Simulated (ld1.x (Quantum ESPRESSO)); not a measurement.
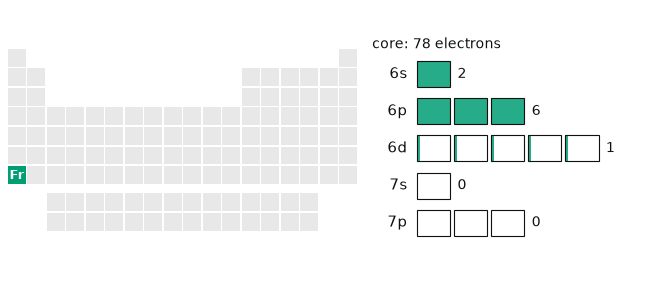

Figure 1. Left, the place of francium in the periodic table; right, the valence shells of the reference configuration: a box for each of the 2l + 1 orbitals, shaded by the share of the shell that is filled, with the electron count at the right.

# Pseudopotential generation for Fr (part 1 of 2)

System: francium (Fr, Z = 87), core [Xe] 4f14 5d10, reference valence 6s2 6p6 6d1 7s0 7p0, valence charge 9.
Method: TM potential, PBE, scalar-relativistic, made with ld1.x (Quantum ESPRESSO) 7.5.

## The input
```
 &input
   title='Fr', zed=87., rel=1, dft='PBE', iswitch=3,
   config='[Rn] 5f-2 6d1 7s0 7p0',
   nld=4, rlderiv=4.55, eminld=-4.0, emaxld=5.0, deld=0.02
 /
 &inputp
   pseudotype=2, tm=.true., lloc=-2, rcloc=2.15,
   nlcc=.true., new_core_ps=.true., rcore=1.75,
   file_pseudopw='Fr.UPF', file_wfcaegen='ae.wfc', file_wfcncgen='nc.wfc', file_beta='beta', file_chi='chi'
 /
4
6S  1  0   2.00   0.00  2.10  2.10  0.0
6P  2  1   6.00   0.00  2.75  2.75  0.0
6D  3  2   1.00   0.00  4.20  4.20  0.0
5F  4  3  -2.00   0.10  2.10  2.10  0.0
 &test
   configts(1)='6s2 6p6 6d1 7s0 7p0'
 /
```

## Input of the test run
```
 &input
   title='Fr', zed=87., rel=1, dft='PBE', iswitch=2,
   config='[Rn] 5f-2 6d1 7s0 7p0'
 /
 &test
   file_pseudo='Fr.UPF', nconf=8,
   configts(1)='6s2 6p6 6d1 7s0 7p0',
   configts(2)='6s2 6p6 6d0 7s1 7p0',
   configts(3)='6s2 6p6 6d0 7s0 7p0',
   configts(4)='6s2 6p6 6d0 7s0.5 7p0',
   configts(5)='6s2 6p5 6d0 7s1 7p0',
   configts(6)='6s2 6p6 6d0 7s0 7p1',
   configts(7)='6s1 6p6 6d0 7s1 7p0',
   configts(8)='6s2 6p6 6d0.5 7s0.5 7p0'
 /
```

Hardware: 1 CPU thread, shared host.

Run as:
```bash
ld1.x < Fr.in > Fr.out
```

## Log
```
     Program LD1 v.7.5
     --------------------------- All-electron run ----------------------------

     Fr
     scalar relativistic calculation

     atomic number is 87.00
     dft =PBE   lsd =0 sic =0 latt =0  beta=0.20 tr2=1.0E-14
     Exchange-correlation= PBE
                           (   1   4   3   4   0   0   0)
     mesh =1287 r(mesh) = 100.39294 a.u. xmin = -7.00 dx = 0.01250
     1 Ry =  13.60569312 eV, c = 137.03599908

     n l     nl                  e(Ry)          e(Ha)          e(eV)
     1 0     1S 1( 2.00)     -7454.3045     -3727.1522   -101420.9794
     2 0     2S 1( 2.00)     -1363.6925      -681.8462    -18553.9813
     2 1     2P 1( 6.00)     -1152.1702      -576.0851    -15676.0740
     3 0     3S 1( 2.00)      -336.4180      -168.2090     -4577.2005
     3 1     3P 1( 6.00)      -276.8337      -138.4168     -3766.5143
     4 0     4S 1( 2.00)       -81.4308       -40.7154     -1107.9220
     4 1     4P 1( 6.00)       -61.9381       -30.9690      -842.7104
     3 2     3D 1(10.00)      -220.8192      -110.4096     -3004.3987
     5 0     5S 1( 2.00)       -16.3482        -8.1741      -222.4290
     5 1     5P 1( 6.00)       -10.5974        -5.2987      -144.1854
     4 2     4D 1(10.00)       -40.8666       -20.4333      -556.0189
     6 0     6S 1( 2.00)        -2.1360        -1.0680       -29.0617
     5 2     5D 1(10.00)        -4.2815        -2.1407       -58.2524
     4 3     4F 1(14.00)       -17.9941        -8.9971      -244.8223
     6 1     6P 1( 6.00)        -0.9417        -0.4708       -12.8124
     6 2     6D 1( 1.00)        -0.0448        -0.0224        -0.6096
     7 0     7S 1( 0.00)        -0.1851        -0.0926        -2.5184
     7 1     7P 1( 0.00)        -0.0711        -0.0356        -0.9677

     final scf error:  8.1E-15 reached in  36 iterations

     Etot =  -48517.067018 Ry,  -24258.533509 Ha, -660108.325081 eV

     Ekin =   55907.566221 Ry,   27953.783110 Ha,  760661.189254 eV
     Encl = -121915.331706 Ry,  -60957.665853 Ha,-1658742.590175 eV
     Eh   =   18346.422463 Ry,    9173.211232 Ha,  249615.793938 eV
     Exc  =    -855.723997 Ry,    -427.861998 Ha,  -11642.718099 eV

     normalization and overlap integrals

     s(1S/1S) =  1.000000  <r> =   0.0148  <r2> =    0.0003  r(max) =   0.0090
     s(2S/2S) =  1.000000  <r> =   0.0622  <r2> =    0.0046  r(max) =   0.0528
     s(2P/2P) =  1.000000  <r> =   0.0572  <r2> =    0.0040  r(max) =   0.0443
     s(3S/3S) =  1.000000  <r> =   0.1604  <r2> =    0.0295  r(max) =   0.1491
     s(3P/3P) =  1.000000  <r> =   0.1635  <r2> =    0.0310  r(max) =   0.1491
     s(4S/4S) =  1.000000  <r> =   0.3501  <r2> =    0.1382  r(max) =   0.3317
     s(4P/4P) =  1.000000  <r> =   0.3751  <r2> =    0.1597  r(max) =   0.3531
     s(3D/3D) =  1.000000  <r> =   0.1484  <r2> =    0.0258  r(max) =   0.1220
     s(5S/5S) =  1.000000  <r> =   0.7497  <r2> =    0.6283  r(max) =   0.7023
     s(5P/5P) =  1.000000  <r> =   0.8475  <r2> =    0.8069  r(max) =   0.7859
     s(4D/4D) =  1.000000  <r> =   0.3914  <r2> =    0.1764  r(max) =   0.3576
     s(6S/6S) =  1.000000  <r> =   1.7623  <r2> =    3.4832  r(max) =   1.5826
     s(5D/5D) =  1.000000  <r> =   1.0340  <r2> =    1.2209  r(max) =   0.9018
     s(4F/4F) =  1.000000  <r> =   0.3972  <r2> =    0.1863  r(max) =   0.3156
     s(6P/6P) =  1.000000  <r> =   2.2554  <r2> =    5.7736  r(max) =   1.9330
     s(6D/6D) =  1.000000  <r> =   7.1030  <r2> =   64.3050  r(max) =   4.1437
     s(7S/7S) =  1.000000  <r> =   5.4989  <r2> =   34.7065  r(max) =   4.4664
     s(7P/7P) =  1.000000  <r> =   8.7042  <r2> =   86.3138  r(max) =   7.4565

     ------------------------ End of All-electron run ------------------------

     --------------------- Generating NC pseudopotential ---------------------

      Generating local potential from pseudized AE potential:
      Matching radius rcloc =   2.1500
      Enforcing V''(0)=0 (lloc=-2)

      Local pseudo, rcloc= 2.136 Estimated cut-off energy=     6.96 Ry

      Computing core charge for nlcc:

       r > 1.77 : true rho core
      Core charge pseudized with two Bessel functions
      Integrated core pseudo-charge :  11.54

      Wfc   6S  rcut= 2.084  Using Troullier-Martins method

      Wfc   6P  rcut= 2.743  Using Troullier-Martins method

      Wfc   6D  rcut= 4.196  Using Troullier-Martins method

      Wfc   5F  rcut= 2.084  Using Troullier-Martins method

     ------------------- End of pseudopotential generation -------------------

     --------------------------- All-electron run ----------------------------

     Fr
     scalar relativistic calculation

     atomic number is 87.00
     dft =PBE   lsd =0 sic =0 latt =0  beta=0.20 tr2=1.0E-14
     Exchange-correlation= PBE
                           (   1   4   3   4   0   0   0)
     mesh =1287 r(mesh) = 100.39294 a.u. xmin = -7.00 dx = 0.01250
     1 Ry =  13.60569312 eV, c = 137.03599908

     n l     nl                  e(Ry)          e(Ha)          e(eV)
     1 0     1S 1( 2.00)     -7454.3045     -3727.1522   -101420.9794
     2 0     2S 1( 2.00)     -1363.6925      -681.8462    -18553.9813
     2 1     2P 1( 6.00)     -1152.1702      -576.0851    -15676.0740
     3 0     3S 1( 2.00)      -336.4180      -168.2090     -4577.2005
     3 1     3P 1( 6.00)      -276.8337      -138.4168     -3766.5143
     4 0     4S 1( 2.00)       -81.4308       -40.7154     -1107.9220
     4 1     4P 1( 6.00)       -61.9381       -30.9690      -842.7104
     3 2     3D 1(10.00)      -220.8192      -110.4096     -3004.3987
     5 0     5S 1( 2.00)       -16.3482        -8.1741      -222.4290
     5 1     5P 1( 6.00)       -10.5974        -5.2987      -144.1854
     4 2     4D 1(10.00)       -40.8666       -20.4333      -556.0189
     6 0     6S 1( 2.00)        -2.1360        -1.0680       -29.0617
     5 2     5D 1(10.00)        -4.2815        -2.1407       -58.2524
     4 3     4F 1(14.00)       -17.9941        -8.9971      -244.8223
     6 1     6P 1( 6.00)        -0.9417        -0.4708       -12.8124
     6 2     6D 1( 1.00)        -0.0448        -0.0224        -0.6096
     7 0     7S 1( 0.00)        -0.1851        -0.0926        -2.5184
     7 1     7P 1( 0.00)        -0.0711        -0.0356        -0.9677

     final scf error:  8.1E-15 reached in  36 iterations

     Etot =  -48517.067018 Ry,  -24258.533509 Ha, -660108.325081 eV

     Ekin =   55907.566221 Ry,   27953.783110 Ha,  760661.189254 eV
     Encl = -121915.331706 Ry,  -60957.665853 Ha,-1658742.590175 eV
     Eh   =   18346.422463 Ry,    9173.211232 Ha,  249615.793938 eV
     Exc  =    -855.723997 Ry,    -427.861998 Ha,  -11642.718099 eV

     normalization and overlap integrals

     s(1S/1S) =  1.000000  <r> =   0.0148  <r2> =    0.0003  r(max) =   0.0090
     s(2S/2S) =  1.000000  <r> =   0.0622  <r2> =    0.0046  r(max) =   0.0528
     s(2P/2P) =  1.000000  <r> =   0.0572  <r2> =    0.0040  r(max) =   0.0443
     s(3S/3S) =  1.000000  <r> =   0.1604  <r2> =    0.0295  r(max) =   0.1491
     s(3P/3P) =  1.000000  <r> =   0.1635  <r2> =    0.0310  r(max) =   0.1491
     s(4S/4S) =  1.000000  <r> =   0.3501  <r2> =    0.1382  r(max) =   0.3317
     s(4P/4P) =  1.000000  <r> =   0.3751  <r2> =    0.1597  r(max) =   0.3531
     s(3D/3D) =  1.000000  <r> =   0.1484  <r2> =    0.0258  r(max) =   0.1220
     s(5S/5S) =  1.000000  <r> =   0.7497  <r2> =    0.6283  r(max) =   0.7023
     s(5P/5P) =  1.000000  <r> =   0.8475  <r2> =    0.8069  r(max) =   0.7859
     s(4D/4D) =  1.000000  <r> =   0.3914  <r2> =    0.1764  r(max) =   0.3576
     s(6S/6S) =  1.000000  <r> =   1.7623  <r2> =    3.4832  r(max) =   1.5826
     s(5D/5D) =  1.000000  <r> =   1.0340  <r2> =    1.2209  r(max) =   0.9018
     s(4F/4F) =  1.000000  <r> =   0.3972  <r2> =    0.1863  r(max) =   0.3156
     s(6P/6P) =  1.000000  <r> =   2.2554  <r2> =    5.7736  r(max) =   1.9330
     s(6D/6D) =  1.000000  <r> =   7.1030  <r2> =   64.3050  r(max) =   4.1437
     s(7S/7S) =  1.000000  <r> =   5.4989  <r2> =   34.7065  r(max) =   4.4664
     s(7P/7P) =  1.000000  <r> =   8.7042  <r2> =   86.3138  r(max) =   7.4565

     ------------------------ End of All-electron run ------------------------

     Computing logarithmic derivative in   4.55107
     Computing logarithmic derivative in   4.55107
     Computing the partial wave expansion
     R is outside the sphere for l=    0 j= 0.00
     R is outside the sphere for l=    1 j= 0.00
     R is outside the sphere for l=    2 j= 0.00
     R is outside the sphere for l=    3 j= 0.00

     ---------------------- Testing the pseudopotential ----------------------

     Fr
     scalar relativistic calculation

     atomic number is 87.00   valence charge is  9.00
     dft =PBE   lsd =0 sic =0 latt =0  beta=0.20 tr2=1.0E-14
     mesh =1287 r(mesh) = 100.39294 xmin = -7.00 dx = 0.01250

     n l     nl             e AE (Ry)        e PS (Ry)    De AE-PS (Ry)
     1 0     6S   1( 2.00)       -2.13599       -2.13600        0.00001
     2 1     6P   1( 6.00)       -0.94169       -0.94169        0.00000
     3 2     6D   1( 1.00)       -0.04481       -0.04481       -0.00000
     2 0     7S   1( 0.00)       -0.18510       -0.18487       -0.00023
     3 1     7P   1( 0.00)       -0.07113       -0.07151        0.00039

     eps = 4.1E-15  iter =  6

     Etot =  -48517.067018 Ry,  -24258.533509 Ha, -660108.325081 eV
     Etotps =   -56.983766 Ry,     -28.491883 Ha,    -775.303633 eV

     Ekin =       8.897144 Ry,       4.448572 Ha,     121.051807 eV
     Encl =     -73.779757 Ry,     -36.889879 Ha,   -1003.824734 eV
     Ehrt =      30.089090 Ry,      15.044545 Ha,     409.382927 eV
     Ecxc =     -25.856142 Ry,     -12.928071 Ha,    -351.790729 eV
     (Ecc =     -18.189209 Ry,      -9.094604 Ha,    -247.476792 eV)
     Epseu=       3.665899 Ry,       1.832949 Ha,      49.877096 eV

     ---------------------- End of pseudopotential test ----------------------
```

## Output of the test run (extracts)
```
     ---------------------- Testing the pseudopotential ----------------------

     Fr
     scalar relativistic calculation

     atomic number is 87.00   valence charge is  9.00
     dft =PBE   lsd =0 sic =0 latt =0  beta=0.20 tr2=1.0E-14
     mesh =1287 r(mesh) = 100.39294 xmin = -7.00 dx = 0.01250

     n l     nl             e AE (Ry)        e PS (Ry)    De AE-PS (Ry)
     1 0     6S   1( 2.00)       -2.13599       -2.13600        0.00001
     2 1     6P   1( 6.00)       -0.94169       -0.94169        0.00000
     3 2     6D   1( 1.00)       -0.04481       -0.04481       -0.00000
     2 0     7S   1( 0.00)       -0.18510       -0.18487       -0.00023
     3 1     7P   1( 0.00)       -0.07113       -0.07151        0.00039

     eps = 8.7E-16  iter =  6

     Etot =  -48517.067018 Ry,  -24258.533509 Ha, -660108.325081 eV
     Etotps =   -56.983766 Ry,     -28.491883 Ha,    -775.303635 eV

     Ekin =       8.897144 Ry,       4.448572 Ha,     121.051808 eV
     Encl =     -73.779758 Ry,     -36.889879 Ha,   -1003.824747 eV
     Ehrt =      30.089091 Ry,      15.044545 Ha,     409.382938 eV
     Ecxc =     -25.856142 Ry,     -12.928071 Ha,    -351.790730 eV
     (Ecc =     -18.189209 Ry,      -9.094604 Ha,    -247.476792 eV)
     Epseu=       3.665899 Ry,       1.832949 Ha,      49.877096 eV

     ---------------------- End of pseudopotential test ----------------------

     ---------------------- Testing the pseudopotential ----------------------

     Fr
     scalar relativistic calculation

     atomic number is 87.00   valence charge is  9.00
     dft =PBE   lsd =0 sic =0 latt =0  beta=0.20 tr2=1.0E-14
     mesh =1287 r(mesh) = 100.39294 xmin = -7.00 dx = 0.01250

     n l     nl             e AE (Ry)        e PS (Ry)    De AE-PS (Ry)
     1 0     6S   1( 2.00)       -2.09143       -2.09103       -0.00040
     2 1     6P   1( 6.00)       -0.89723       -0.89741        0.00018
     3 2     6D   1( 0.00)       -0.01618       -0.01637        0.00019
     2 0     7S   1( 1.00)       -0.15944       -0.15932       -0.00012
     3 1     7P   1( 0.00)       -0.04450       -0.04499        0.00049

     eps = 7.8E-15  iter = 10

     Etot =  -48517.208602 Ry,  -24258.604301 Ha, -660110.251427 eV
     Etotps =   -57.125185 Ry,     -28.562593 Ha,    -777.227739 eV
     dEtot_ae =      -0.141584 Ry
     dEtot_ps =      -0.141419 Ry,   Delta E=      -0.000165 Ry

     Ekin =       8.803151 Ry,       4.401575 Ha,     119.772970 eV
     Encl =     -74.183297 Ry,     -37.091649 Ha,   -1009.315179 eV
     Ehrt =      30.471435 Ry,      15.235717 Ha,     414.584991 eV
     Ecxc =     -25.887902 Ry,     -12.943951 Ha,    -352.222854 eV
     (Ecc =     -18.189209 Ry,      -9.094604 Ha,    -247.476792 eV)
     Epseu=       3.671429 Ry,       1.835714 Ha,      49.952333 eV

     ---------------------- End of pseudopotential test ----------------------

     ---------------------- Testing the pseudopotential ----------------------

     Fr
     scalar relativistic calculation

     atomic number is 87.00   valence charge is  9.00
     dft =PBE   lsd =0 sic =0 latt =0  beta=0.20 tr2=1.0E-14
     mesh =1287 r(mesh) = 100.39294 xmin = -7.00 dx = 0.01250

     n l     nl             e AE (Ry)        e PS (Ry)    De AE-PS (Ry)
     1 0     6S   1( 2.00)       -2.47981       -2.47913       -0.00068
     2 1     6P   1( 6.00)       -1.27992       -1.27971       -0.00021
     3 2     6D   1( 0.00)       -0.29858       -0.29880        0.00022
     2 0     7S   1( 0.00)       -0.43689       -0.43652       -0.00037
     3 1     7P   1( 0.00)       -0.24530       -0.24691        0.00161

     eps = 1.8E-16  iter =  7

     Etot =  -48516.911994 Ry,  -24258.455997 Ha, -660106.215868 eV
     Etotps =   -56.828798 Ry,     -28.414399 Ha,    -773.195189 eV
     dEtot_ae =       0.155024 Ry
     dEtot_ps =       0.154968 Ry,   Delta E=       0.000056 Ry

     Ekin =       8.666848 Ry,       4.333424 Ha,     117.918480 eV
     Encl =     -70.693876 Ry,     -35.346938 Ha,    -961.839185 eV
     Ehrt =      27.207913 Ry,      13.603956 Ha,     370.182508 eV
     Ecxc =     -25.676996 Ry,     -12.838498 Ha,    -349.353323 eV
     (Ecc =     -18.189209 Ry,      -9.094604 Ha,    -247.476792 eV)
     Epseu=       3.667313 Ry,       1.833656 Ha,      49.896331 eV

     ---------------------- End of pseudopotential test ----------------------

     ---------------------- Testing the pseudopotential ----------------------

     Fr
     scalar relativistic calculation

     atomic number is 87.00   valence charge is  9.00
     dft =PBE   lsd =0 sic =0 latt =0  beta=0.20 tr2=1.0E-14
     mesh =1287 r(mesh) = 100.39294 xmin = -7.00 dx = 0.01250

     n l     nl             e AE (Ry)        e PS (Ry)    De AE-PS (Ry)
     1 0     6S   1( 2.00)       -2.27376       -2.27323       -0.00054
     2 1     6P   1( 6.00)       -1.07753       -1.07753        0.00000
     3 2     6D   1( 0.00)       -0.14647       -0.14669        0.00022
     2 0     7S   1( 0.50)       -0.29443       -0.29419       -0.00024
     3 1     7P   1( 0.00)       -0.14746       -0.14829        0.00084

     eps = 5.6E-15  iter =  9

     Etot =  -48517.095869 Ry,  -24258.547934 Ha, -660108.717608 eV
     Etotps =   -57.012539 Ry,     -28.506270 Ha,    -775.695113 eV
     dEtot_ae =      -0.028850 Ry
     dEtot_ps =      -0.028773 Ry,   Delta E=      -0.000077 Ry

     Ekin =       8.752309 Ry,       4.376155 Ha,     119.081237 eV
     Encl =     -72.545644 Ry,     -36.272822 Ha,    -987.033765 eV
     Ehrt =      28.897193 Ry,      14.448596 Ha,     393.166337 eV
     Ecxc =     -25.786714 Ry,     -12.893357 Ha,    -350.846121 eV
     (Ecc =     -18.189209 Ry,      -9.094604 Ha,    -247.476792 eV)
     Epseu=       3.670316 Ry,       1.835158 Ha,      49.937199 eV

     ---------------------- End of pseudopotential test ----------------------

     ---------------------- Testing the pseudopotential ----------------------

     Fr
     scalar relativistic calculation

     atomic number is 87.00   valence charge is  9.00
     dft =PBE   lsd =0 sic =0 latt =0  beta=0.20 tr2=1.0E-14
     mesh =1287 r(mesh) = 100.39294 xmin = -7.00 dx = 0.01250

     n l     nl             e AE (Ry)        e PS (Ry)    De AE-PS (Ry)
     1 0     6S   1( 2.00)       -2.75405       -2.75358       -0.00048
     2 1     6P   1( 5.00)       -1.51155       -1.51221        0.00066
     3 2     6D   1( 0.00)       -0.43214       -0.43250        0.00037
     2 0     7S   1( 1.00)       -0.54849       -0.54796       -0.00054
     3 1     7P   1( 0.00)       -0.33523       -0.33831        0.00308

     eps = 7.0E-15  iter = 13

     Etot =  -48516.012322 Ry,  -24258.006161 Ha, -660093.975201 eV
     Etotps =   -55.927809 Ry,     -27.963905 Ha,    -760.936611 eV
     dEtot_ae =       1.054697 Ry
     dEtot_ps =       1.055957 Ry,   Delta E=      -0.001260 Ry

     Ekin =       8.390208 Ry,       4.195104 Ha,     114.154596 eV
     Encl =     -67.852783 Ry,     -33.926391 Ha,    -923.184137 eV
     Ehrt =      25.198461 Ry,      12.599230 Ha,     342.842523 eV
     Ecxc =     -25.241391 Ry,     -12.620695 Ha,    -343.426616 eV
     (Ecc =     -18.189209 Ry,      -9.094604 Ha,    -247.476792 eV)
     Epseu=       3.577695 Ry,       1.788848 Ha,      48.677023 eV

     ---------------------- End of pseudopotential test ----------------------

     ---------------------- Testing the pseudopotential ----------------------

     Fr
     scalar relativistic calculation

     atomic number is 87.00   valence charge is  9.00
     dft =PBE   lsd =0 sic =0 latt =0  beta=0.20 tr2=1.0E-14
     mesh =1287 r(mesh) = 100.39294 xmin = -7.00 dx = 0.01250

     n l     nl             e AE (Ry)        e PS (Ry)    De AE-PS (Ry)
     1 0     6S   1( 2.00)       -2.20047       -2.19838       -0.00210
     2 1     6P   1( 6.00)       -1.00254       -1.00108       -0.00146
     3 2     6D   1( 0.00)       -0.07445       -0.07396       -0.00049
     2 0     7S   1( 0.00)       -0.21564       -0.21480       -0.00084
     3 1     7P   1( 1.00)       -0.09354       -0.09361        0.00007

     eps = 9.5E-15  iter = 14

     Etot =  -48517.090508 Ry,  -24258.545254 Ha, -660108.644679 eV
     Etotps =   -57.007838 Ry,     -28.503919 Ha,    -775.631155 eV
     dEtot_ae =      -0.023490 Ry
     dEtot_ps =      -0.024072 Ry,   Delta E=       0.000582 Ry

     Ekin =       8.794427 Ry,       4.397213 Ha,     119.654272 eV
     Encl =     -73.229212 Ry,     -36.614606 Ha,    -996.334189 eV
     Ehrt =      29.563649 Ry,      14.781825 Ha,     402.233937 eV
     Ecxc =     -25.812460 Ry,     -12.906230 Ha,    -351.196412 eV
     (Ecc =     -18.189209 Ry,      -9.094604 Ha,    -247.476792 eV)
     Epseu=       3.675758 Ry,       1.837879 Ha,      50.011237 eV

     ---------------------- End of pseudopotential test ----------------------
```

(Continued in part 2.) Outcome of the run: generated.

The run behind this took 2.2 s of wall time on one thread (processor not recorded).
